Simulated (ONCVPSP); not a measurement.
| Quantity | Value |
| --- | --- |
| Element | praseodymium |
| Generator | ONCVPSP 4.0.1 |
| Type | optimised norm-conserving Vanderbilt (ONCV) |
| Functional | Wu-Cohen |
| Relativity | scalar-relativistic |
| Frozen core | [Xe] 4f2 |
| Valence charge | 3 |
| Reference configuration | 5d1 6s1.75 (charge +0.25) |
| Partial waves | 6s: rc 3.05 bohr, ncon 4, nbas 7, qcut 2 1/bohr, 2 projectors, debl 0.4 Ha; p scattering state at 0.04 Ha: rc 3.55 bohr, ncon 4, nbas 7, qcut 2.2 1/bohr, 2 projectors, debl 3.1 Ha; 5d: rc 4.00 bohr, ncon 5, nbas 9, qcut 4.5 1/bohr, 1 projector |
| Local potential | polynomial inside 2.50 bohr (lpopt 4, dvloc0 2 Ha) |
| Core correction | polynomial model core, fcfact 0.55 |

In the p channel the program set the typed energies aside and used 0.050, 3.150 Ha.

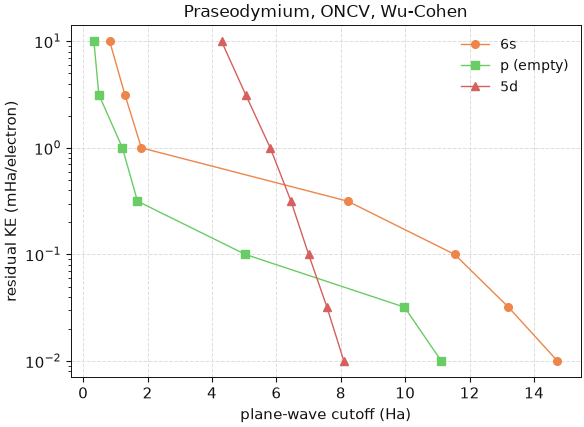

Residual kinetic energy of the pseudo-waves (the first of each channel, and further valence shells) beyond the plane-wave cutoff, as the generator prints it.

Which wave is the hardest at 1 mHa per electron, and which settings govern it?

5d, with rc = 4.00 bohr and qcut = 4.5 1/bohr. The optimisation minimises, but can't always remove, the kinetic energy above qcut²/2 = 10.1 Ha, and a larger rc would as a rule soften the wave at some cost in transferability.

Which cutoffs does the potential need for its occupied states?

5.8 Ha for 1 mHa and 12 Ha for 0.1 mHa per electron. The first is set by 5d.

Read the cutoffs for an error of 1 mHa per electron.

5d: 5.8 Ha; 6s: 1.8 Ha; p (empty): 1.2 Ha.

The potential isn't sound: its ghost test gives GHOST(-) flagged for s at -47.0 eV; GHOST(+) flagged for p at 92.9 eV.

The ONCVPSP run behind this took 4.2 s of wall time on one thread (processor not recorded).
